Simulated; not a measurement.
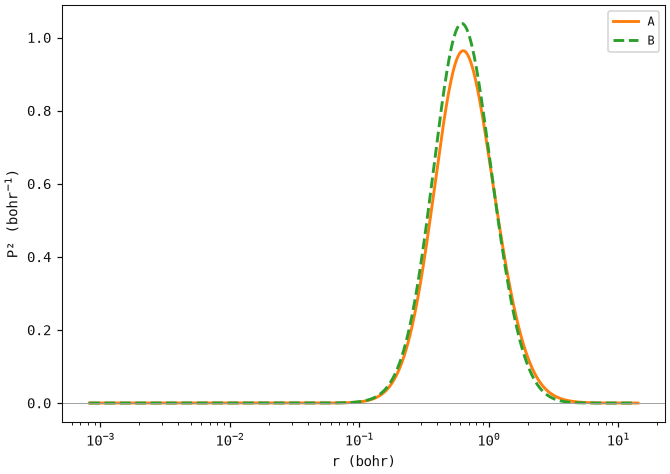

Two nuclei with the same 61 electrons, [Xe] 4f5 6s2 (4f5/2: 5), were computed: Pm; Z = 61.5 with 61 electrons. Computed with the in-house radial solver: Dirac Kohn-Sham, PBE, spin-unpolarised, spherical densities, finite nucleus.

The plot shows P² of the 4f5/2 orbital in both runs (large components where relativistic).

### Assign A and B.

A is Pm (⟨r⟩ = 1.06 bohr, eigenvalue −2.24 eV); B is Z = 61.5 with 61 electrons (⟨r⟩ = 0.973 bohr, eigenvalue −8.87 eV). The larger nuclear charge pulls the orbital in.

Of two timed runs behind this, the shorter took 0.13 s of wall time and the longer 0.14 s, on one thread (processor not recorded).
